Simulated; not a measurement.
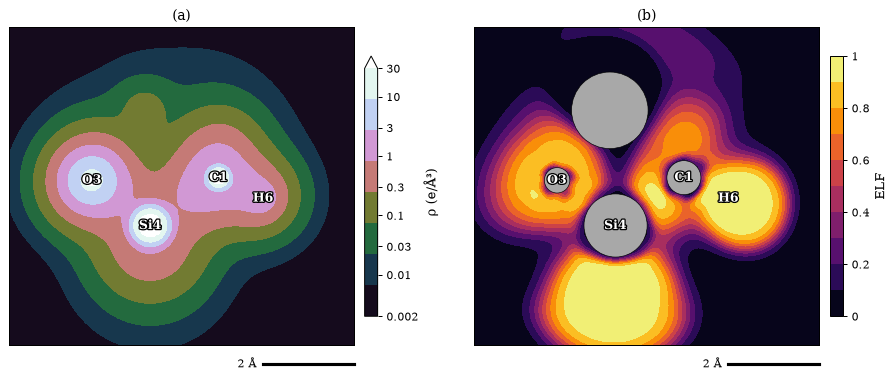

The picture shows: CH2NaOSi (charge −1). (a) electron density; (b) ELF on the plane of atoms C1, Si4 and O3. Grey discs cover the atomic cores in the ELF map.

Geometry: PBE0-D3(BJ)/def2-SVPD; the highest occupied orbital lies above zero, a sign that basis and functional describe the outermost electron poorly.

Method: isolated molecule in a Gaussian basis; Kohn-Sham density functional theory, functional PBE0.

```json
{"atom": "C", "x (Å)": "1.0630", "y (Å)": "-0.3181", "z (Å)": "-1.0973"}
{"atom": "Na", "x (Å)": "-0.0084", "y (Å)": "0.0779", "z (Å)": "-3.2267"}
{"atom": "O", "x (Å)": "0.7516", "y (Å)": "2.0161", "z (Å)": "-2.6282"}
{"atom": "Si", "x (Å)": "0.8514", "y (Å)": "1.5166", "z (Å)": "-1.0732"}
{"atom": "H", "x (Å)": "1.8602", "y (Å)": "-0.7274", "z (Å)": "-1.7588"}
{"atom": "H", "x (Å)": "1.0074", "y (Å)": "-0.8887", "z (Å)": "-0.1571"}
```

Interpret the plot.

- The plane passes through C, O, Si and H nuclei.
- Si–O (1.64 Å): ρ at the midpoint is about 1.2 e/Å³; the ELF peaks at about 0.85 between the atoms (a polar covalent bond).
- C–Si (1.85 Å): the density is about 0.95 e/Å³ at the midpoint; the ELF peaks at about 0.95 between the atoms, as expected for a shared electron pair.
- C–H (1.10 Å): the density is about 1.9 e/Å³ at the midpoint; the ELF climbs to about 1 towards the hydrogen, as it does in any bond to H; a covalent bond by its length.

Time and hardware: the run behind this (6 atoms in its input) needed 3.9 s (wall time) on 2 threads of Arm Neoverse V2. Launch command: `dft run input.yaml --threads 2 --pin off --max-ram 4350MiB --events-out events.jsonl --progress --plain --runs-dir runs`. The host was shared, and the program was a development build.
